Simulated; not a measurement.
## SnH5O: geometry relaxation

SnH5O, multiplicity 2, computed with UHF/def2-SVP.

The input holds or restrains some coordinates. It belongs to a series of runs on one base structure; here: pulled along the bonds that form and break, towards end B. Figures and captions count atoms from 1; the log counts them from 0 in places.

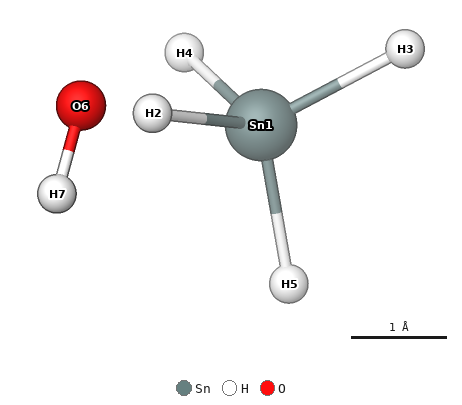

The input geometry (ball-and-stick view, seen at a tilt; atoms are numbered from 1 in the order of the input). Sticks mark near contacts. Bond lengths as drawn: H–O 1.01 Å and H–Sn 1.74 to 1.99 Å.

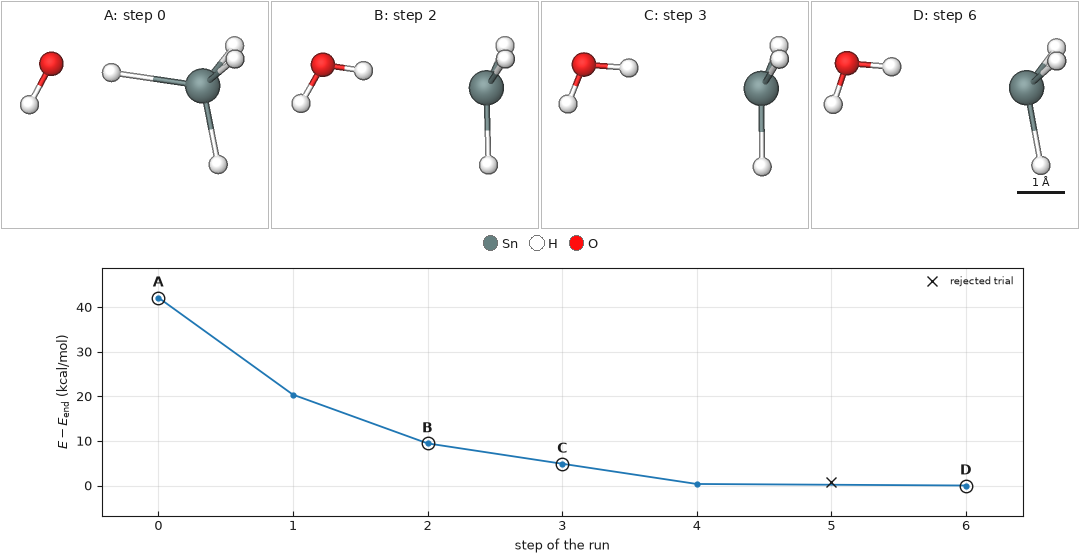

Frames of the restrained relaxation (ball-and-stick view, seen at a tilt) above the curves, on which the letters mark them (the first geometry is step 0 here and step 1 in the log).

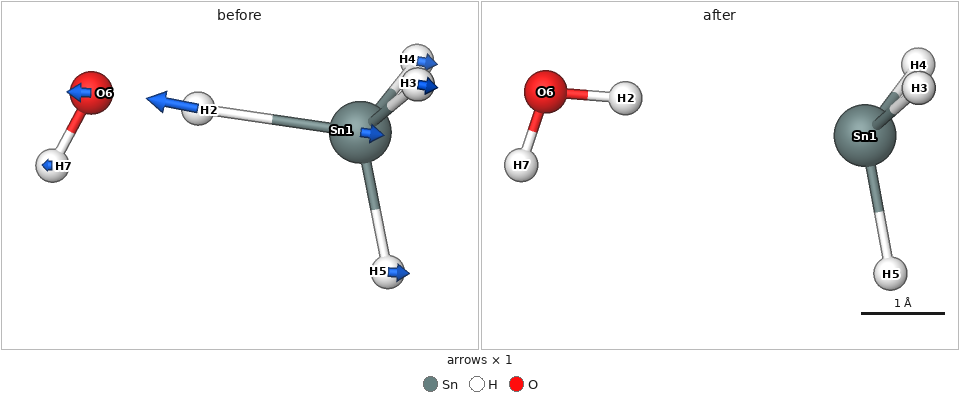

Before (left) and after (right) the restrained relaxation, at one scale (ball-and-stick view, seen at a tilt). The blue arrows give the displacements, at true length. The largest move after the best rigid fit is that of H2, 0.65 Å. By element the largest moves are H 0.65 Å, O 0.31 Å, Sn 0.30 Å. Among the contacts that change: Sn1–H2 1.990 → 2.946 Å, H2–O6 1.310 → 0.970 Å, O6–H7 1.010 → 0.947 Å, Sn1–H3 1.740 → 1.711 Å. New bonds form: H2–O6 (1.31 → 0.97 Å). Bonds break: Sn1–H2 (1.99 → 2.95 Å). The energy falls by 42.1 kcal/mol in 6 geometry steps. Largest force component: 2 eV/Å at the start, 1.4 eV/Å at the end. The line search rejected the trial step at point 5 (counted from 0) and went back. (Atoms are counted from 1 in the order of the input.)

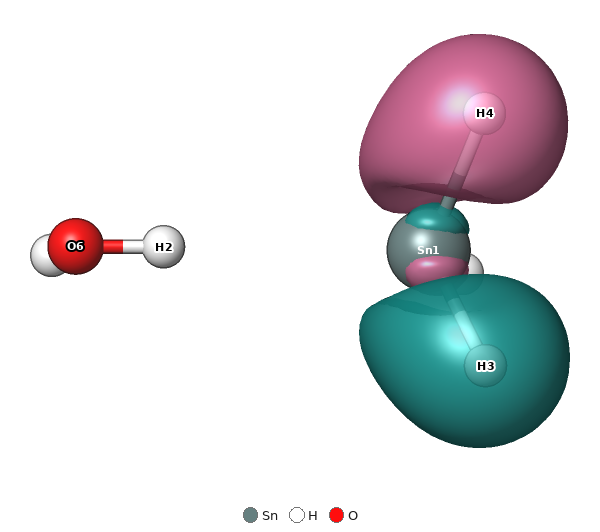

One frontier orbital at ±0.15 Å⁻³ᐟ² (teal and pink are the two phases), seen from the side. The HOMO−1 (α), at −12.57 eV. By Hirshfeld shares it lies mainly on Sn1 (45 %), H3 (25 %) and H4 (25 %).

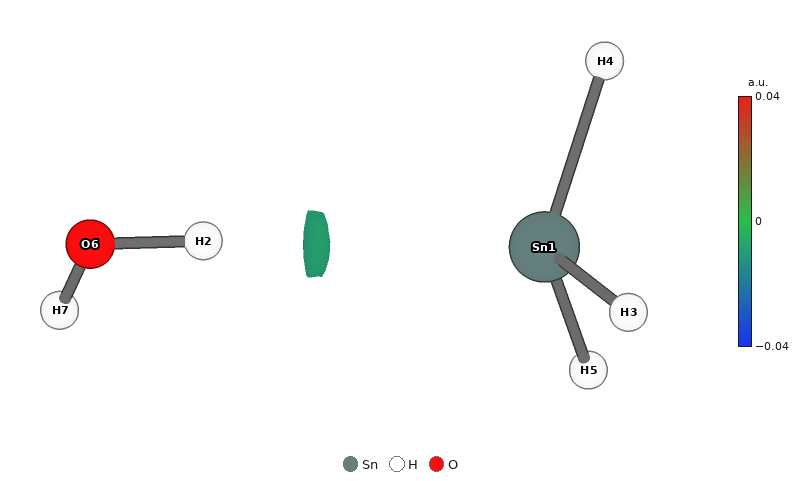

Non-covalent interaction (NCI) plot: the surface where the reduced density gradient is 0.4, for densities under 0.05 a.u., coloured by sign(λ₂)ρ; seen at an oblique angle.

The input and output of the run follow.

### Input
```yaml
crystal:
  periodic: [false, false, false]
  atoms:
    - { symbol: Sn, position_ang: [0.0, 0.0, 0.0] }
    - { symbol: H, position_ang: [0.0, 0.0, 1.99] }
    - { symbol: H, position_ang: [1.6408, 0.0, -0.5794] }
    - { symbol: H, position_ang: [-0.8195, 1.4198, -0.5794] }
    - { symbol: H, position_ang: [-0.8195, -1.4198, -0.5794] }
    - { symbol: O, position_ang: [0.0, 0.0, 3.3] }
    - { symbol: H, position_ang: [-0.5144, -0.8011, 3.6371] }
magnetization:
  spin_polarized: true
  initial_magnetization: 1
basis:
  gaussian: { orbitals: def2-SVP }
hamiltonian:
  xc: hf
relax:
  f_tol: 0.15
  max_steps: 25
  restrain:
    - { distance: [1, 5], at: 1.01, k: 30.0 }
    - { distance: [0, 1], at: 2.94, k: 30.0 }
output:
  orbitals: {}
```

Launch command:
```bash
dft run input.yaml --threads 2 --pin off --max-ram 3072MiB --backend cpu --events-out ev --progress --plain --runs-dir out
```

### The program's output
```
The last accepted step is kept in [file] (removed where the run ends without a failure and the disk answers)
Engine: dft, aarch64-unknown-linux-gnu
Functional definition: HF
  exchange = exact_x
  correlation = 0
790 factors; integrals over basis functions are off by at most 4.2e-4 eV
mean field evaluation 1: about -7913.3441 eV, gradient 2.4e1 eV
mean field evaluation 2: about -7913.3466 eV, gradient 2.4e1 eV
mean field evaluation 4: about -7916.3675 eV, gradient 2.7e0 eV
mean field evaluation 8: about -7916.6017 eV, gradient 2.5e-1 eV
mean field evaluation 16: about -7914.3387 eV, gradient 1.4e1 eV
mean field -7916.60447790 eV, -290.9298484955 hartree, gradient 2.5e-5 eV, S^2 0.817743; 0 other end points of the search recorded, 0 dependent functions left out
the calculation of the forces begins
reference -7916.60447790 eV, -290.9298484955 hartree; 18, 17 occupied and 47, 48 virtual orbitals, 790 factors
relax step   1: F+E_penalty+E_count = -7916.60447790 eV  Δ(F+E_penalty+E_count) = +0.000e0 eV  max|allowed force component| = 2.050e0 eV/Å  E_restraint = 14.88750000 eV  max|allowed force component, restraints' pulls added| = 3.920e1 eV/Å  Δτ_max = 0.0000 Å  (57 SCF iters, accepted)
  distance H 1 - O 5 = 1.3100 Å
  distance Sn 0 - H 1 = 1.9900 Å
these checks for a lower state are left out or cut short: starts, cluster_reference, orbital_swaps, neighbouring_geometries, increment
790 factors; integrals over basis functions are off by at most 9.5e-4 eV
mean field evaluation 32: about -7917.5483 eV, gradient 1.6e-5 eV
mean field -7917.54828036 eV, -290.9645325962 hartree, gradient 2.5e-5 eV, S^2 0.760484; 0 other end points of the search recorded, 0 dependent functions left out
the calculation of the forces begins
reference -7917.54828036 eV, -290.9645325962 hartree; 18, 17 occupied and 47, 48 virtual orbitals, 790 factors
relax step   2: F+E_penalty+E_count = -7917.54828036 eV  Δ(F+E_penalty+E_count) = -9.438e-1 eV  max|allowed force component| = 5.607e0 eV/Å  E_restraint = 5.09609339 eV  max|allowed force component, restraints' pulls added| = 2.601e1 eV/Å  Δτ_max = 0.1949 Å  (39 SCF iters, accepted)
  distance H 1 - O 5 = 1.1170 Å
  distance Sn 0 - H 1 = 2.3670 Å
these checks for a lower state are left out or cut short: starts, cluster_reference, orbital_swaps, neighbouring_geometries, increment
790 factors; integrals over basis functions are off by at most 1.3e-3 eV
mean field -7918.02227390 eV, -290.9819515374 hartree, gradient 3.9e-5 eV, S^2 0.757507; 0 other end points of the search recorded, 0 dependent functions left out
the calculation of the forces begins
reference -7918.02227390 eV, -290.9819515374 hartree; 18, 17 occupied and 47, 48 virtual orbitals, 790 factors
relax step   3: F+E_penalty+E_count = -7918.02227390 eV  Δ(F+E_penalty+E_count) = -4.740e-1 eV  max|allowed force component| = 5.540e0 eV/Å  E_restraint = 1.25168395 eV  max|allowed force component, restraints' pulls added| = 9.277e0 eV/Å  Δτ_max = 0.1949 Å  (32 SCF iters, accepted)
  distance H 1 - O 5 = 0.8854 Å
  distance Sn 0 - H 1 = 2.6794 Å
these checks for a lower state are left out or cut short: starts, cluster_reference, orbital_swaps, neighbouring_geometries, increment
790 factors; integrals over basis functions are off by at most 1.2e-3 eV
mean field -7918.22020958 eV, -290.9892255398 hartree, gradient 4.0e-5 eV, S^2 0.757912; 0 other end points of the search recorded, 0 dependent functions left out
the calculation of the forces begins
reference -7918.22020958 eV, -290.9892255398 hartree; 18, 17 occupied and 47, 48 virtual orbitals, 790 factors
relax step   4: F+E_penalty+E_count = -7918.22020958 eV  Δ(F+E_penalty+E_count) = -1.979e-1 eV  max|allowed force component| = 1.702e0 eV/Å  E_restraint = 0.05442428 eV  max|allowed force component, restraints' pulls added| = 2.073e0 eV/Å  Δτ_max = 0.1942 Å  (34 SCF iters, accepted)
  distance H 1 - O 5 = 0.9740 Å
  distance Sn 0 - H 1 = 2.8917 Å
these checks for a lower state are left out or cut short: starts, cluster_reference, orbital_swaps, neighbouring_geometries, increment
790 factors; integrals over basis functions are off by at most 1.2e-3 eV
mean field -7918.41699169 eV, -290.9964571487 hartree, gradient 2.5e-5 eV, S^2 0.753282; 0 other end points of the search recorded, 0 dependent functions left out
the calculation of the forces begins
reference -7918.41699169 eV, -290.9964571487 hartree; 18, 17 occupied and 47, 48 virtual orbitals, 790 factors
relax step   5: F+E_penalty+E_count = -7918.41699169 eV  Δ(F+E_penalty+E_count) = -1.968e-1 eV  max|allowed force component| = 1.781e0 eV/Å  E_restraint = 0.01805917 eV  max|allowed force component, restraints' pulls added| = 5.637e-1 eV/Å  Δτ_max = 0.1947 Å  (32 SCF iters, accepted)
  distance H 1 - O 5 = 0.9761 Å
  distance Sn 0 - H 1 = 2.9472 Å
these checks for a lower state are left out or cut short: starts, cluster_reference, orbital_swaps, neighbouring_geometries, increment
790 factors; integrals over basis functions are off by at most 1.3e-3 eV
mean field -7918.39850127 eV, -290.9957776384 hartree, gradient 2.5e-5 eV, S^2 0.753249; 0 other end points of the search recorded, 0 dependent functions left out
the calculation of the forces begins
reference -7918.39850127 eV, -290.9957776384 hartree; 18, 17 occupied and 47, 48 virtual orbitals, 790 factors
relax step   6: F+E_penalty+E_count = -7918.39850127 eV  Δ(F+E_penalty+E_count) = +1.849e-2 eV  max|allowed force component| = 2.039e0 eV/Å  E_restraint = 0.01289083 eV  max|allowed force component, restraints' pulls added| = 1.232e0 eV/Å  Δτ_max = 0.1904 Å  (32 SCF iters, rejected (line search))
  distance H 1 - O 5 = 0.9808 Å
  distance Sn 0 - H 1 = 2.9377 Å
these checks for a lower state are left out or cut short: starts, cluster_reference, orbital_swaps, neighbouring_geometries, increment
790 factors; integrals over basis functions are off by at most 1.3e-3 eV
mean field -7918.43187888 eV, -290.9970042431 hartree, gradient 7.4e-5 eV, S^2 0.753282; 0 other end points of the search recorded, 0 dependent functions left out
the calculation of the forces begins
reference -7918.43187888 eV, -290.9970042431 hartree; 18, 17 occupied and 47, 48 virtual orbitals, 790 factors
relax step   7: F+E_penalty+E_count = -7918.43187888 eV  Δ(F+E_penalty+E_count) = -1.489e-2 eV  max|allowed force component| = 1.450e0 eV/Å  E_restraint = 0.02495388 eV  max|allowed force component, restraints' pulls added| = 1.339e-1 eV/Å  Δτ_max = 0.0944 Å  (25 SCF iters, accepted)
  distance H 1 - O 5 = 0.9696 Å
  distance Sn 0 - H 1 = 2.9458 Å
790 factors; integrals over basis functions are off by at most 1.3e-3 eV
mean field evaluation 64: about -7918.4319 eV, gradient 7.4e-5 eV
mean field -7918.43187888 eV, -290.9970042431 hartree, gradient 7.4e-5 eV, S^2 0.753282; 1 other end points of the search recorded, 0 dependent functions left out
the calculation of the forces begins
reference -7918.43187888 eV, -290.9970042431 hartree; 18, 17 occupied and 47, 48 virtual orbitals, 790 factors
Total energy: -7918.43187888 eV, -290.9970042431 hartree
Atom 0 at     0.002680     0.004193    -0.303362 Å, force     0.002269     0.003650    -0.167564 eV/Å
Atom 1 at     0.015670     0.025831     2.642336 Å, force     0.000500    -0.001316     1.449723 eV/Å
Atom 2 at     1.627663     0.002213    -0.837534 Å, force     0.001206     0.000194    -0.009172 eV/Å
Atom 3 at    -0.810449     1.410231    -0.840083 Å, force    -0.000454     0.001070    -0.009266 eV/Å
Atom 4 at    -0.807891    -1.400238    -0.854611 Å, force    -0.001314    -0.002099    -0.003244 eV/Å
Atom 5 at    -0.018407    -0.029039     3.609810 Å, force    -0.043321    -0.065373    -1.341560 eV/Å
Atom 6 at    -0.521866    -0.814290     3.772344 Å, force     0.041114     0.063875     0.081084 eV/Å
Dipole moment:    -0.167514    -0.260516    -0.294192 e Å
```

### Trajectory as extended XYZ (Å, eV, eV/Å), 7 frames, from step=1 to step=7
```
7
Properties=species:S:1:pos:R:3:forces:R:3 step=1 energy=-7916.60448
Sn    0.0000    0.0000    0.0000    0.0275   0.0190  -0.3144
H     0.0000    0.0000    1.9900   -0.2093  -0.3259   1.7018
H     1.6408    0.0000   -0.5794   -0.4000  -0.0122   0.1868
H    -0.8195    1.4198   -0.5794    0.1803  -0.3369   0.1795
H    -0.8195   -1.4198   -0.5794    0.1757   0.3047   0.1578
O     0.0000    0.0000    3.3000   -1.0903  -1.6984  -0.4183
H    -0.5144   -0.8011    3.6371    1.3162   2.0496  -1.4933
7
Properties=species:S:1:pos:R:3:forces:R:3 step=2 energy=-7917.54828
Sn    0.0003    0.0002   -0.1822    0.0416   0.0450   0.2843
H    -0.0024   -0.0037    2.1849   -0.2623  -0.4087   5.6074
H     1.6408   -0.0001   -0.5803    0.1802  -0.0129  -0.2684
H    -0.8197    1.4199   -0.5804   -0.1090   0.1634  -0.2729
H    -0.8197   -1.4202   -0.5806   -0.1092  -0.1893  -0.2781
O    -0.0043   -0.0067    3.3019   -0.7437  -1.1585  -3.8790
H    -0.5076   -0.7905    3.6255    1.0025   1.5611  -1.1933
7
Properties=species:S:1:pos:R:3:forces:R:3 step=3 energy=-7918.02227
Sn    0.0014    0.0016   -0.2999    0.0091   0.0024   0.7744
H    -0.0086   -0.0133    2.3794   -0.2370  -0.3688  -4.1906
H     1.6478   -0.0003   -0.5883    0.3684  -0.0108  -0.4095
H    -0.8235    1.4260   -0.5884   -0.1976   0.3211  -0.4118
H    -0.8233   -1.4264   -0.5884   -0.1803  -0.3127  -0.4115
O    -0.0091   -0.0142    3.2649   -0.3979  -0.6204   5.5404
H    -0.4973   -0.7745    3.6095    0.6353   0.9893  -0.8914
7
Properties=species:S:1:pos:R:3:forces:R:3 step=4 energy=-7918.22021
Sn    0.0034    0.0046   -0.4057   -0.0184  -0.0267   0.8548
H     0.0147    0.0232    2.4860   -0.1671  -0.2607   1.7019
H     1.6771   -0.0018   -0.6737   -0.0297   0.0000  -0.3637
H    -0.8394    1.4508   -0.6738    0.0163  -0.0272  -0.3635
H    -0.8360   -1.4485   -0.6726    0.0314   0.0534  -0.3530
O    -0.0227   -0.0354    3.4575    0.8116   1.2641  -1.5381
H    -0.5098   -0.7939    3.6713   -0.6440  -1.0029   0.0617
7
Properties=species:S:1:pos:R:3:forces:R:3 step=5 energy=-7918.41699
Sn   -0.0004   -0.0011   -0.2894    0.0140   0.0226  -0.2722
H     0.0665    0.1044    2.6552   -0.2451  -0.3838   1.7809
H     1.6318   -0.0045   -0.8319   -0.1299  -0.0024   0.0243
H    -0.8193    1.4107   -0.8323    0.0625  -0.1134   0.0244
H    -0.8169   -1.4154   -0.8310    0.0562   0.0977   0.0318
O    -0.0311   -0.0488    3.6142    0.0214   0.0352  -1.4161
H    -0.5433   -0.8462    3.7041    0.2209   0.3440  -0.1731
7
Properties=species:S:1:pos:R:3:forces:R:3 step=6 energy=-7918.39850 accepted=F
Sn    0.0129    0.0199   -0.3140    0.0047   0.0065  -0.2053
H    -0.0265   -0.0412    2.6228   -0.0408  -0.0640   2.0392
H     1.6266    0.0124   -0.8736    0.0573   0.0020   0.0071
H    -0.8004    1.4135   -0.8738   -0.0273   0.0516   0.0064
H    -0.7970   -1.3827   -0.8625   -0.0329  -0.0571   0.0051
O    -0.0144   -0.0225    3.6033   -0.5876  -0.9150  -1.3730
H    -0.5139   -0.8006    3.8866    0.6266   0.9761  -0.4796
7
Properties=species:S:1:pos:R:3:forces:R:3 step=7 energy=-7918.43188
Sn    0.0027    0.0042   -0.3034    0.0023   0.0037  -0.1676
H     0.0157    0.0258    2.6423    0.0005  -0.0013   1.4497
H     1.6277    0.0022   -0.8375    0.0012   0.0002  -0.0092
H    -0.8104    1.4102   -0.8401   -0.0005   0.0011  -0.0093
H    -0.8079   -1.4002   -0.8546   -0.0013  -0.0021  -0.0032
O    -0.0184   -0.0290    3.6098   -0.0433  -0.0654  -1.3416
H    -0.5219   -0.8143    3.7723    0.0411   0.0639   0.0811
```

### Summary

```tsv
quantity	value
outcome	converged under the restraints of the input
total energy	−7918.4319 eV
mean-field energy	−7918.4319 eV
⟨S²⟩	0.753
largest force (length of the vector) at the end, held atoms and coordinates included	1.450 eV/Å
hardware	2 threads of Arm Neoverse V1, 24 GiB of memory available, shared host
wall time	6.3 s (CPU time 11 s)
peak memory	0.13 GiB
```
